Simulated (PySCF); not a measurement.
**C3H5NO (methoxyacetonitrile) at 6 levels**

We compute a comparison of 6 runs (B3LYP/cc-pVDZ, PBE/cc-pVDZ, PBE0/cc-pVDZ, SVWN5/cc-pVDZ, TPSS/cc-pVDZ, CCSD(T)/cc-pVDZ) of C3H5NO (methoxyacetonitrile). Input form: a Python script.

The calculation is run with PySCF 2.14.0.

### 1 The system as given

C3H5NO has 10 atoms, charge 0, and is taken as a singlet. As SMILES, `COCC#N`. Geometry: relaxed at PBE0-D4/def2-TZVP. This is one conformer, not always the lowest.

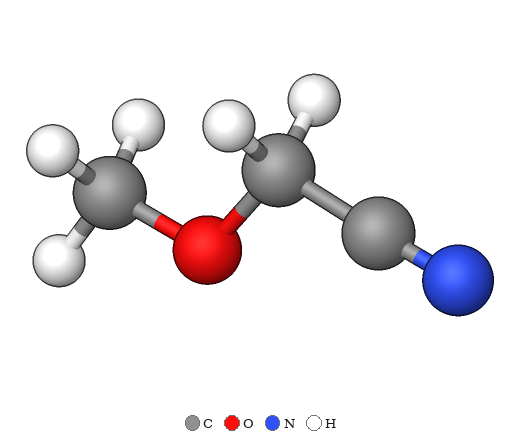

The structure, seen from a chosen angle (carbon grey, oxygen red, nitrogen blue, hydrogen white).

### 2 The energy at B3LYP/cc-pVDZ (run 1)

Input file run.py:

```python
from pyscf import gto, dft

mol = gto.M(
    atom='''
C      0.002500    -0.162100    -1.509400
O      0.669600    -0.111300    -0.272700
C     -0.217300     0.116000     0.780100
C      0.518300     0.160200     2.039200
N      1.066300     0.200800     3.047400
H     -0.510800     0.783800    -1.727000
H      0.758500    -0.341100    -2.272200
H     -0.733400    -0.976600    -1.534700
H     -0.975100    -0.679200     0.851800
H     -0.753400     1.070000     0.660800
''',
    max_memory=1860,
    basis='cc-pvdz',
    charge=0,
    verbose=3,
)

myscf = dft.RKS(mol, xc='b3lyp')
myscf.conv_tol = 1e-10
myscf.grids.level = 5
myscf.kernel()
if not myscf.converged:
    myscf = myscf.newton().run(myscf.mo_coeff, myscf.mo_occ)

etot = myscf.e_tot
print('E(%s) = %.9f' % ('B3LYP', etot))
```

Launch:

```
$ OMP_NUM_THREADS=1 python run.py
```

The log of the run:

```text
converged SCF energy = -247.269853843712
E(B3LYP) = -247.269853844
```

Wall time 28 s (1 thread of Intel Xeon at 2.70GHz, shared host); peak memory 0.48 GiB.

### 3 A single-point energy at PBE/cc-pVDZ (run 2)

Input file start.xyz:

```xyz
10

C      0.002500    -0.162100    -1.509400
O      0.669600    -0.111300    -0.272700
C     -0.217300     0.116000     0.780100
C      0.518300     0.160200     2.039200
N      1.066300     0.200800     3.047400
H     -0.510800     0.783800    -1.727000
H      0.758500    -0.341100    -2.272200
H     -0.733400    -0.976600    -1.534700
H     -0.975100    -0.679200     0.851800
H     -0.753400     1.070000     0.660800
```

Input file run.py:

```python
from pyscf import gto, dft

mol = gto.Mole()
mol.atom = 'start.xyz'
mol.verbose = 3
mol.max_memory = 1860
mol.spin = 0
mol.basis = 'cc-pvdz'
mol.charge = 0
mol.build()

mf = dft.RKS(mol, xc='pbe')
mf.grids.level = 5
mf.conv_tol = 1e-10
mf.kernel()
if not mf.converged:
    mf = mf.newton().run(mf.mo_coeff, mf.mo_occ)

etot = mf.e_tot
print('E(%s) = %.9f' % ('PBE', etot))
```

Launch:

```
$ OMP_NUM_THREADS=1 python run.py
```

The log of the run:

```text
converged SCF energy = -246.967624339075
E(PBE) = -246.967624339
```

Run time: 30 s. Hardware: 1 thread of Intel Xeon at 2.70GHz, shared host; peak memory 0.48 GiB.

Runs 3 to 5 aren't shown in full; the table further down has their settings and results.

### 4 The energy at CCSD(T)/cc-pVDZ (run 6)

Input file input.py:

```python
from pyscf import gto, scf, cc

mol = gto.M(
    atom='''
C        0.002500      -0.162100      -1.509400
O        0.669600      -0.111300      -0.272700
C       -0.217300       0.116000       0.780100
C        0.518300       0.160200       2.039200
N        1.066300       0.200800       3.047400
H       -0.510800       0.783800      -1.727000
H        0.758500      -0.341100      -2.272200
H       -0.733400      -0.976600      -1.534700
H       -0.975100      -0.679200       0.851800
H       -0.753400       1.070000       0.660800
''',
    spin=0,
    verbose=4,
    max_memory=1860,
    charge=0,
    basis='cc-pvdz',
)

hf = scf.RHF(mol)
hf.conv_tol = 1e-10
hf.kernel()
if not hf.converged:
    hf = hf.newton().run(hf.mo_coeff, hf.mo_occ)

mycc = cc.CCSD(hf, frozen=5)
mycc.kernel()
e_t = mycc.ccsd_t()
e_final = mycc.e_tot + e_t
print('E = %.10f Eh' % e_final)
```

Launch:

```
$ OMP_NUM_THREADS=1 python input.py
```

The log of the run:

```text
PySCF version 2.14.0

[... 66 lines left out ...]
converged SCF energy = -245.811280921575
[... 12 lines left out ...]
Init t2, MP2 energy = -246.551599943499  E_corr(MP2) -0.7403190219239
[... 13 lines left out ...]
CCSD converged
[... 2 lines left out ...]
E = -246.6145284899 Eh
```

Run time: 63 s. Hardware: 1 thread of Intel Xeon at 2.70GHz, shared host; peak memory 0.62 GiB.

### 5 The series

```tsv
run	level	integration grid	frozen core orbitals	energy (Eh)	dipole moment (D) of the reference	HOMO energy (eV)	LUMO energy (eV)	wall time
1	B3LYP/cc-pVDZ	5	–	-247.269854	4.43	-7.79	0.20	28 s
2	PBE/cc-pVDZ	5	–	-246.967624	4.27	-6.37	-0.68	30 s
3	PBE0/cc-pVDZ	5	–	-246.984397	4.52	-8.08	0.43	33 s
4	SVWN5/cc-pVDZ	5	–	-245.185448	4.37	-6.46	-0.94	19 s
5	TPSS/cc-pVDZ	5	–	-247.311023	4.34	-6.51	-0.46	53 s
6	CCSD(T)/cc-pVDZ	–	5	-246.614528	5.00	-12.17	4.18	63 s
```

### 6 What came out

| quantity | value |
| --- | --- |
| run 6: total energy | -246.61453 Eh |
| run 6: dipole moment (Hartree–Fock density) | 5.00 D |
| run 6: HOMO energy (Hartree–Fock orbitals) | -12.17 eV |
| run 6: LUMO energy (Hartree–Fock orbitals) | 4.18 eV |
| run 6: HOMO–LUMO gap (Hartree–Fock orbitals) | 16.36 eV |
| run 6: correlation energy (5 core orbitals frozen) | -803.2 mEh |
| run 6: (T) correction | -25.78 mEh |
| run 6: T1 diagnostic | 0.012 |

What this shows: Over runs 1, 2, 3, 4, 5 the dipole moment (its size) runs from 4.27 D (PBE/cc-pVDZ) to 4.52 D (PBE0/cc-pVDZ). Over runs 1, 2, 3, 4, 5 the HOMO–LUMO gap runs from 5.51 eV (SVWN5/cc-pVDZ) to 8.51 eV (PBE0/cc-pVDZ). Totals of different functionals can't be ranked against each other. All runs together took 3.8 min, the longest 63 s.
